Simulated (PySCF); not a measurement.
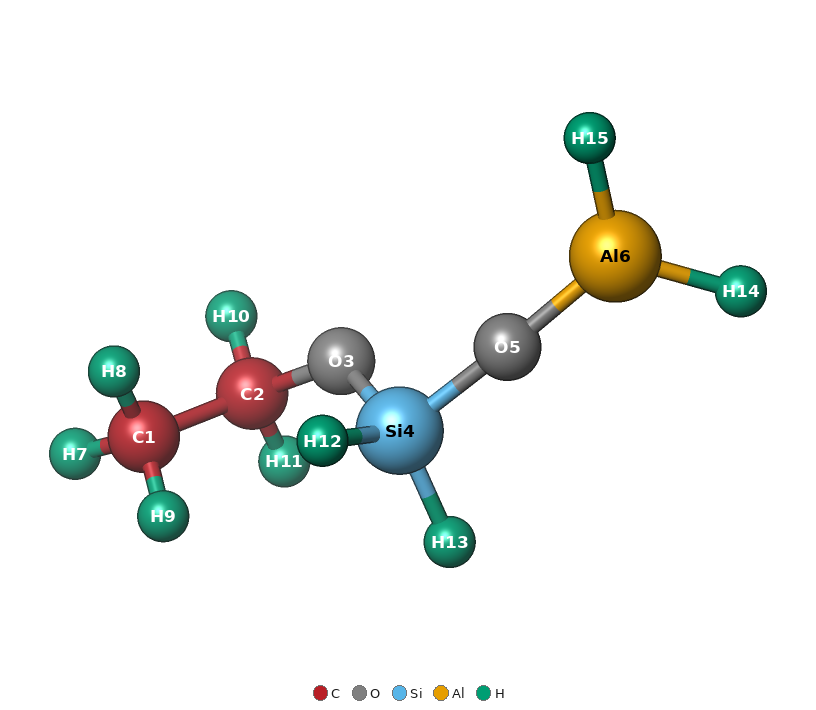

Computed geometry: GFN2-xTB optimisation. No frequency run is at hand to confirm it as a minimum. Method: B3LYP/pcJ-1 indirect spin-spin coupling, non-relativistic, gas phase (PySCF 2.14.0). Isotopes: 27Al, 13C, 1H, 17O, 29Si.

Give the spin–spin coupling constants of these pairs, with the number of bonds between them: O3/Si4, Si4/H12, Si4/H13, Si4/O5, C2/Si4, Si4/Al6, C1/Si4, Si4/H14, Si4/H15, Si4/H10.

```tsv
pair	bonds apart	J (Hz)
O3, Si4	1	−15.9
Si4, H12	1	−254.4
Si4, H13	1	−247.8
Si4, O5	1	−2.7
C2, Si4	2	−1.0
Si4, Al6	2	−9.5
C1, Si4	3	−3.0
Si4, H14	3	−1.8
Si4, H15	3	−1.3
Si4, H10	3	−12.4
```

The geometry is semi-empirical. Around Al, Si such bond lengths and angles can be off by a tenth of an ångström or more and by several degrees, and values that hang on the shape move with them.

Timing: the B3LYP/pcJ-1 indirect spin-spin coupling run behind this (15 atoms in its input) needed 93 s of wall time on one thread of Arm Neoverse N1, with a peak memory of 1 GiB. The host was shared, so the time is rough.
